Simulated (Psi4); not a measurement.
Run report: GeH4, geometry relaxation (part 1 of 3)

GeH4, computed with B3LYP/6-311G**, RKS (Psi4 1.11).

The geometry comes from this level: GFN2-xTB.

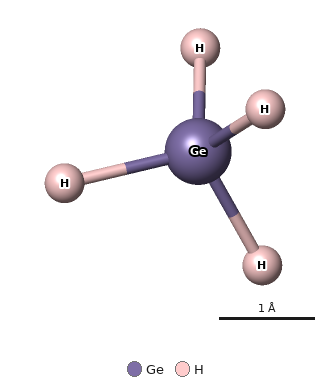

**Figure 1.** The starting structure (ball-and-stick view, seen at a tilt). Sticks mark near contacts. Bond lengths as drawn: Ge–H 1.48 Å.

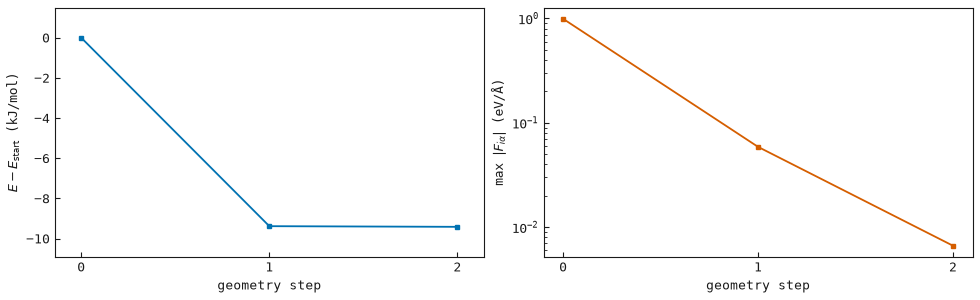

**Figure 2.** Progress of the relaxation, step by step (steps are counted from 0).

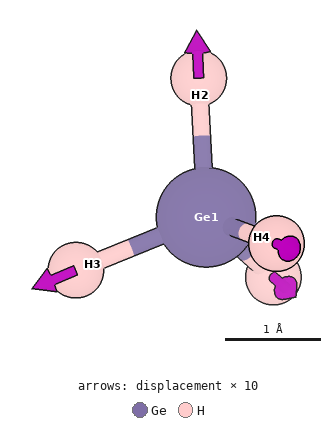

**Figure 3.** The starting structure with the displacements as pink arrows, magnified 10 times (ball-and-stick view, seen at a tilt). The two geometries are laid on each other by the best rigid fit. Over 2 geometry steps the energy falls by 9.41 kJ/mol. Largest force component: 0.99 eV/Å at the start, 0.0066 eV/Å at the end. The largest moves after the best rigid fit, 0.052 Å, are those of H2 and H4. Ge stays in place. Among the contacts that change: Ge1–H2 1.482 → 1.535 Å. (Atoms are counted from 1 in the order of the input.)

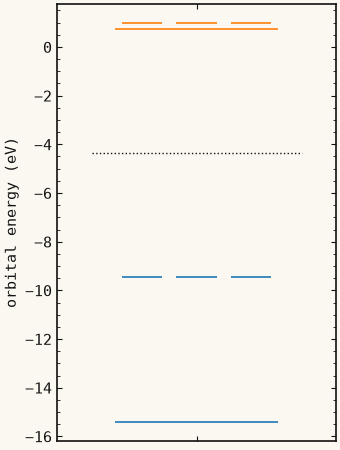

**Figure 4.** Orbital energies near the frontier; the dotted line parts filled from empty levels, and levels within 0.02 eV of each other stand side by side. Highest filled −9.46 eV, lowest empty 0.75 eV, 10.21 eV apart.

The input and output of the run follow.

### Input (job.py)
```python
import psi4

psi4.set_memory(1600000000)
psi4.set_num_threads(1)
psi4.core.set_output_file('psi4.out', False)

mol = psi4.geometry("""
0 1
Ge     0.000120     0.000440    -0.000220
H      0.011480    -0.018150     1.481920
H      1.394900     0.010030    -0.503500
H     -0.707610     1.213950    -0.473620
H     -0.698890    -1.206270    -0.504580
symmetry c1
""")

options = {'basis': '6-311G**', 'reference': 'rks', 'geom_maxiter': 60}
psi4.set_options(options)

e_tot = psi4.optimize("b3lyp", molecule=mol)
print('E =', round(e_tot, 9))
mol.save_xyz_file('final.xyz', False)
for k, v in sorted(psi4.core.scalar_variables().items()):
    print(f'{k:45s} {v:18.10f}')
```

Run as:
```bash
python job.py
```

### Output
```
gradient() will perform analytic gradient computation.

   => Loading Basis Set <=

    Name: 6-311G**
    Role: ORBITAL
    Keyword: BASIS

         ---------------------------------------------------------
                                   SCF
                              RKS Reference
                        1 Threads,   1525 MiB Core
         ---------------------------------------------------------

  ==> Geometry <==

    Molecular point group: c1
    Full point group: C1

    Geometry (in Angstrom), charge = 0, multiplicity = 1:

       Center              X                  Y                   Z               Mass
    ------------   -----------------  -----------------  -----------------  -----------------
         GE           0.000007757226     0.000028443163    -0.000014221582    73.921177761000
         H            0.011367757226    -0.018561556837     1.482125778418     1.007825032230
         H            1.394787757226     0.009618443163    -0.503294221582     1.007825032230
         H           -0.707722242774     1.213538443163    -0.473414221582     1.007825032230
         H           -0.699002242774    -1.206681556837    -0.504374221582     1.007825032230

  Running in c1 symmetry.

  Rotational constants: A =      2.85608  B =      2.85337  C =      2.85105 [cm^-1]
  Rotational constants: A =  85623.23593  B =  85541.89294  C =  85472.45153 [MHz]
  Nuclear repulsion =   46.996950796957861

  Charge       = 0
  Multiplicity = 1
  Electrons    = 36
  Nalpha       = 18
  Nbeta        = 18

  ==> Algorithm <==

  SCF Algorithm Type is DF.
  DIIS enabled.
  MOM disabled.
  Fractional occupation disabled.
  Guess Type is SAD.
  Energy threshold   = 1.00e-08
  Density threshold  = 1.00e-08
  Integral threshold = 1.00e-12

  ==> Primary Basis <==

  Basis Set: 6-311G**
    Blend: 6-311G**
    Number of shells: 34
    Number of basis functions: 68
    Number of Cartesian functions: 71
    Spherical Harmonics?: true
    Max angular momentum: 2

  ==> DFT Potential <==

   => LibXC <=

    Version 7.1.2

   => Composite Functional: B3LYP <=

    B3LYP Hyb-GGA Exchange-Correlation Functional

    Deriv               =              1
    GGA                 =           TRUE
    Meta                =          FALSE

    Exchange Hybrid     =           TRUE
    MP2 Hybrid          =          FALSE

   => Exchange Functionals <=

    0.0800   Slater exchange
    0.7200         Becke 88

   => Exact (HF) Exchange <=

    0.2000               HF

   => Correlation Functionals <=

    0.1900   Vosko, Wilk & Nusair (VWN5_RPA)
    0.8100   Lee, Yang & Parr

   => LibXC Density Thresholds  <==

    XC_HYB_GGA_XC_B3LYP:  1.00E-15

   => Molecular Quadrature <=

    Radial Scheme          =       TREUTLER
    Pruning Scheme         =           NONE
    Nuclear Scheme         =       TREUTLER

    Blocking Scheme        =         OCTREE
    BS radius alpha        =              1
    Pruning alpha          =              1
    Radial Points          =             75
    Spherical Points       =            302
    Total Points           =         109573
    Total Blocks           =            884
    Max Points             =            256
    Max Functions          =             68
    Weights Tolerance      =       1.00E-15

   => Loading Basis Set <=

    Name: (6-311G** AUX)
    Role: JKFIT
    Keyword: DF_BASIS_SCF

  ==> Integral Setup <==

  DFHelper Memory: AOs need 0.013 GiB; user supplied 0.940 GiB.
  SCF_SUBTYPE=INCORE selected. In-core MEM_DF algorithm will be used.
  Using in-core AOs.

  ==> MemDFJK: Density-Fitted J/K Matrices <==

    J tasked:                   Yes
    K tasked:                   Yes
    wK tasked:                   No
    Memory [MiB]:               962
    Algorithm:                 Core
    Schwarz Cutoff:           1E-12
    Mask sparsity (%):       0.0000
    Fitting Condition:        1E-10

   => Auxiliary Basis Set <=

  Basis Set: (6-311G** AUX)
    Blend: CC-PVTZ-JKFIT
    Number of shells: 91
    Number of basis functions: 327
    Number of Cartesian functions: 409
    Spherical Harmonics?: true
    Max angular momentum: 4

  Cached 100.0% of DFT collocation blocks in 0.178 [GiB].

  Minimum eigenvalue in the overlap matrix is 9.2112297642E-03.
  Reciprocal condition number of the overlap matrix is 1.8500232794E-03.
    Using symmetric orthogonalization.

  ==> Pre-Iterations <==

  SCF Guess: Superposition of Atomic Densities via on-the-fly atomic UHF (no occupation information).

   -------------------------
    Irrep   Nso     Nmo
   -------------------------
     A         68      68
   -------------------------
    Total      68      68
   -------------------------

  ==> Iterations <==

                           Total Energy        Delta E     RMS |[F,P]|

   @DF-RKS iter SAD: -2076.25990970393195   -2.07626e+03   0.00000e+00
   @DF-RKS iter   1: -2077.49189155331669   -1.23198e+00   5.12813e-02 DIIS/ADIIS
   @DF-RKS iter   2: -2059.16580206098388    1.83261e+01   1.69447e-01 ADIIS
   @DF-RKS iter   3: -2078.36088764269698   -1.91951e+01   4.31646e-02 DIIS/ADIIS
   @DF-RKS iter   4: -2079.39533765787883   -1.03445e+00   2.36554e-03 DIIS/ADIIS
   @DF-RKS iter   5: -2079.39972293371466   -4.38528e-03   5.61817e-04 DIIS/ADIIS
   @DF-RKS iter   6: -2079.40079661744949   -1.07368e-03   1.19153e-05 DIIS
   @DF-RKS iter   7: -2079.40079684622970   -2.28780e-07   1.27927e-06 DIIS
   @DF-RKS iter   8: -2079.40079684889270   -2.66300e-09   8.24331e-08 DIIS
   @DF-RKS iter   9: -2079.40079684890861   -1.59162e-11   1.43134e-08 DIIS
   @DF-RKS iter  10: -2079.40079684891271   -4.09273e-12   3.34014e-09 DIIS
  Energy and wave function converged.

  ==> Post-Iterations <==

   Electrons on quadrature grid:
      Ntotal   =   36.0000006372 ; deviation = 6.372e-07

    Orbital Energies [Eh]
    ---------------------

    Doubly Occupied:

       1A   -398.708787     2A    -49.767952     3A    -44.288638
       4A    -44.288635     5A    -44.288632     6A     -6.207364
       7A     -4.379568     8A     -4.379562     9A     -4.379557
      10A     -1.200888    11A     -1.200881    12A     -1.200876
      13A     -1.197354    14A     -1.197345    15A     -0.575124
      16A     -0.351628    17A     -0.351442    18A     -0.351335

    Virtual:

      19A      0.041157    20A      0.041293    21A      0.041457
      22A      0.041590    23A      0.133065    24A      0.133094
      25A      0.133115    26A      0.267776    27A      0.327920
      28A      0.327999    29A      0.362680    30A      0.362853
      31A      0.363053    32A      0.429705    33A      0.676495
      34A      0.676575    35A      0.676675    36A      0.827071
      37A      0.827119    38A      0.827152    39A      1.260931
      40A      1.261039    41A      1.261071    42A      1.531978
      43A      1.532655    44A      1.532880    45A      1.733133
      46A      1.769340    47A      1.770173    48A      1.770848
      49A      1.772682    50A      1.773729    51A      2.291159
      52A      2.291213    53A      2.373021    54A      2.373253
      55A      2.373475    56A      2.532550    57A      2.864384
      58A      2.864812    59A      2.865143    60A      4.560823
      61A      4.561120    62A      4.561469    63A      5.726299
      64A     44.101995    65A    224.426714    66A    224.426964
      67A    224.427270    68A    843.743679

    Final Occupation by Irrep:
              A
    DOCC [    18 ]
    NA   [    18 ]
    NB   [    18 ]

  @DF-RKS Final Energy: -2079.40079684891271

   => Energetics <=

    Nuclear Repulsion Energy =             46.9969507969578615
    One-Electron Energy =               -2990.6003099336012383
    Two-Electron Energy =                 929.0385262151939969
    DFT Exchange-Correlation Energy =     -64.8359639274629984
    Empirical Dispersion Energy =           0.0000000000000000
    VV10 Nonlocal Energy =                  0.0000000000000000
    Total Energy =                      -2079.4007968489127052

Computation Completed

Properties will be evaluated at   0.000000,   0.000000,   0.000000 [a0]

Properties computed using the SCF density matrix

 Multipole Moments:

 ------------------------------------------------------------------------------------
     Multipole            Electronic (a.u.)      Nuclear  (a.u.)        Total (a.u.)
 ------------------------------------------------------------------------------------

 L = 1.  Multiply by 2.5417464519 to convert [e a0] to [Debye]
 Dipole X            :          0.0007930           -0.0006061            0.0001868
 Dipole Y            :          0.0031107           -0.0022224            0.0008883
 Dipole Z            :         -0.0014091            0.0011112           -0.0002979
 Magnitude           :                                                    0.0009554

 ------------------------------------------------------------------------------------

	total time  =          3 seconds =       0.05 minutes

         ------------------------------------------------------------
                                   SCF GRAD
         ------------------------------------------------------------

  ==> Geometry <==

    Molecular point group: c1
    Full point group: C1

    Geometry (in Angstrom), charge = 0, multiplicity = 1:

       Center              X                  Y                   Z               Mass
    ------------   -----------------  -----------------  -----------------  -----------------
         GE           0.000007757226     0.000028443163    -0.000014221582    73.921177761000
         H            0.011367757226    -0.018561556837     1.482125778418     1.007825032230
         H            1.394787757226     0.009618443163    -0.503294221582     1.007825032230
         H           -0.707722242774     1.213538443163    -0.473414221582     1.007825032230
         H           -0.699002242774    -1.206681556837    -0.504374221582     1.007825032230

  Nuclear repulsion =   46.996950796957861

  ==> Basis Set <==

  Basis Set: 6-311G**
    Blend: 6-311G**
    Number of shells: 34
    Number of basis functions: 68
    Number of Cartesian functions: 71
    Spherical Harmonics?: true
    Max angular momentum: 2

  ==> DFJKGrad: Density-Fitted SCF Gradients <==

    Gradient:                    1
    J tasked:                  Yes
    K tasked:                  Yes
    wK tasked:                  No
    Integrals threads:           1
    Memory [MiB]:             1144
    Schwarz Cutoff:          1E-12
    Fitting Condition:       1E-10

   => Auxiliary Basis Set <=

  Basis Set: (6-311G** AUX)
    Blend: CC-PVTZ-JKFIT
    Number of shells: 91
    Number of basis functions: 327
    Number of Cartesian functions: 409
    Spherical Harmonics?: true
    Max angular momentum: 4

   => Molecular Quadrature <=

    Radial Scheme          =       TREUTLER
    Pruning Scheme         =           NONE
    Nuclear Scheme         =       TREUTLER

    Blocking Scheme        =         OCTREE
    BS radius alpha        =              1
    Pruning alpha          =              1
    Radial Points          =             75
    Spherical Points       =            302
    Total Points           =         109573
    Total Blocks           =            884
    Max Points             =            256
    Max Functions          =             68
    Weights Tolerance      =       1.00E-15

  -Total Gradient:
     Atom            X                  Y                   Z
    ------   -----------------  -----------------  -----------------
       1       -0.000031142923     0.000213844459     0.000128417841
       2       -0.000110253301     0.000248952698    -0.019294069713
       3       -0.017891693409    -0.000190943706     0.006542231918
       4        0.009086940090    -0.015768977735     0.006166261430
       5        0.008946056840     0.015497686478     0.006459117385

	total time  =          1 seconds =       0.02 minutes

    			-----------------------------------------

    			 OPTKING 3.0: for geometry optimizations

    			        with contributions from

    			-----------------------------------------

	                            ===> Fragment 1 <==

	 Z (Atomic Numbers)          Masses                          Geom
	      32.000000            73.921178          0.00001466  0.00005375 -0.00002687
	       1.000000             1.007825          0.02148195 -0.03507626  2.80081180
	       1.000000             1.007825          2.63576686  0.01817622 -0.95108824
	       1.000000             1.007825         -1.33740121  2.29325530 -0.89462322
	       1.000000             1.007825         -1.32092280 -2.28029766 -0.95312914
```

Cost: the Psi4 run behind this (5 atoms in its input) took 11 s of wall time on one thread of AMD EPYC 7B13 (Zen 3). The host was shared with other jobs, which can slow a run.
